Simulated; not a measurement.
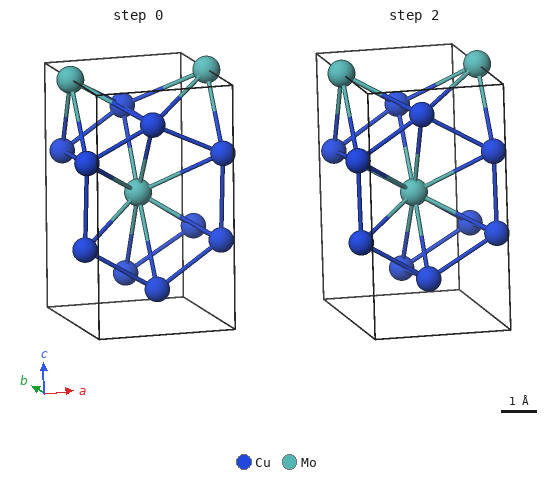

The structure of crystalline Cu$_{4}$Mo (a generated structure, set up in P1) (coarse preliminary run) before (left) and after (right) a relaxation, at one scale.

A ball-and-stick model of the cell of the calculation, seen slightly off an axis.

These are results of DFT PBE, scalar-relativistic, plane waves, PAW, not measurements. Set-up: plane-wave cutoff 420 eV; k-point mesh 6 × 4 × 4; occupations gaussian; smearing width 0.2 eV; no spin polarisation; cell and atoms relaxed; force threshold 0.025 eV/Å; at most 60 steps.

**Describe what moved and what it gained.**

The run was cut off at its time limit before the relaxation converged, so the last structure is only a point on the way. The largest move relative to the cell is that of a Cu atom, 0.28 Å along [0 3 2]. Largest moves by element: Cu 0.28 Å, Mo 0.14 Å. The volume changes by +0.6 %, with a 4.148 → 4.146 Å (0.0 %), b 4.706 → 4.772 Å (+1.4 %), c 7.233 → 7.231 Å (0.0 %), α 88.1° → 82.8°, β 89.5° → 90.2°, γ 91.4° → 90.7°. Among the contacts that change: Cu–Cu 2.056 → 2.344 Å, Cu–Mo 2.940 → 2.666 Å, Cu–Cu 2.146 → 2.340 Å, Cu–Cu 2.653 → 2.469 Å. The space group stays P1 (No. 1). After 2 geometry steps the energy has fallen by 135 meV per atom. Largest force component: 3.3 eV/Å at the start, 0.3 eV/Å at the end. Pressure: 5.45 GPa at the start and 0.11 GPa at the end. Cost: 9.3 min on 1 thread of Intel(R) Xeon(R) Processor @ 2.50GHz (Skylake/Cascade Lake) (shared host), peak memory 0.82 GiB.
